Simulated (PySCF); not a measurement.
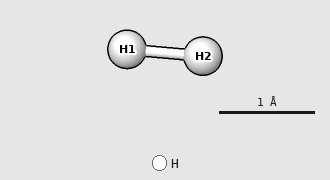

*The structure as given in the input (ball-and-stick view, seen at an oblique angle; atoms are numbered from 1 in the order of the input).*

# H$_{2}$: geometry relaxation

- system: H$_{2}$ (hydrogen)
- method: PBE0-D3(BJ)/def2-SVP geometry optimisation, gas phase (PySCF 2.14.0)

Input file:
```
{"job": {"xc": "PBE0", "basis": "def2-SVP", "d3": "d3bj", "grid": 1, "shake": 0.01, "kind": "geom"}, "charge": 0, "multiplicity": 1}
H      0.410080    -0.028950     0.001950
H     -0.392590     0.000140    -0.014070
```

The first line tells a small driver script what to run in PySCF; the rest is the geometry in Å.

Command:
```bash
OMP_NUM_THREADS=1 python <driver script> task.json out
```

Output:
```
step   0  E = -1.16279173  max force = 0.025703
step   1  E = -1.15682543  max force = 0.088035
step   2  E = -1.16341508  max force = 0.019220
step   3  E = -1.16386120  max force = 0.002377
step   4  E = -1.16386896  max force = 0.000188
optimisation converged
```

Trajectory as extended XYZ (Å, eV, eV/Å), 5 frames, from step=0 to step=4:
```
2
Properties=species:S:1:pos:R:3:forces:R:3 step=0 energy=-31.64118
H     0.4101   -0.0290    0.0019   -1.3217   0.0480  -0.0264
H    -0.3926    0.0001   -0.0141    1.3217  -0.0480   0.0264
2
Properties=species:S:1:pos:R:3:forces:R:3 step=1 energy=-31.47882
H     0.3421   -0.0265    0.0006    4.5269  -0.1638   0.0902
H    -0.3246   -0.0023   -0.0127   -4.5269   0.1638  -0.0902
2
Properties=species:S:1:pos:R:3:forces:R:3 step=2 energy=-31.65814
H     0.3761   -0.0277    0.0013    0.9883  -0.0358   0.0197
H    -0.3586   -0.0011   -0.0134   -0.9883   0.0358  -0.0197
2
Properties=species:S:1:pos:R:3:forces:R:3 step=3 energy=-31.67028
H     0.3906   -0.0282    0.0015   -0.1222   0.0045  -0.0025
H    -0.3731   -0.0006   -0.0137    0.1222  -0.0045   0.0025
2
Properties=species:S:1:pos:R:3:forces:R:3 step=4 energy=-31.67049
H     0.3890   -0.0282    0.0015   -0.0096   0.0004  -0.0002
H    -0.3715   -0.0007   -0.0136    0.0096  -0.0004   0.0002
```

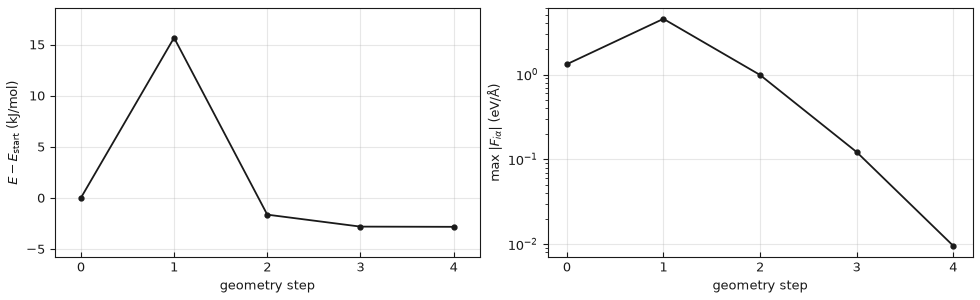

*Progress of the relaxation, step by step (steps are counted from 0).*

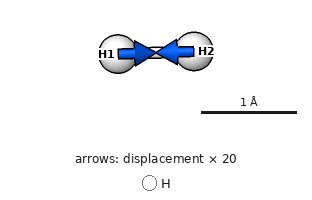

*The starting structure with the displacements as blue arrows, magnified 20 times (ball-and-stick view, seen at a tilt). The two geometries are laid on each other by the best rigid fit.*

After 4 geometry steps the energy has fallen by 2.83 kJ/mol. Largest force component: 1.3 eV/Å at the start, 0.0096 eV/Å at the end. The largest moves after the best rigid fit, 0.021 Å, are those of H1 and H2. Among the contacts that change: H1–H2 0.803 → 0.761 Å. (Atoms are counted from 1 in the order of the input.)

Key numbers:

```tsv
quantity	value
outcome	converged
total energy	−1.163869 hartree
dipole moment	0.00 D
point group	Dinfh
hardware	1 CPU thread, shared host
peak memory	0.21 GiB
```

The PBE0-D3(BJ)/def2-SVP geometry optimisation behind this (2 atoms in its input) needed 0.43 s (wall time) on one thread of Arm Neoverse V2. The machine was shared with other jobs.
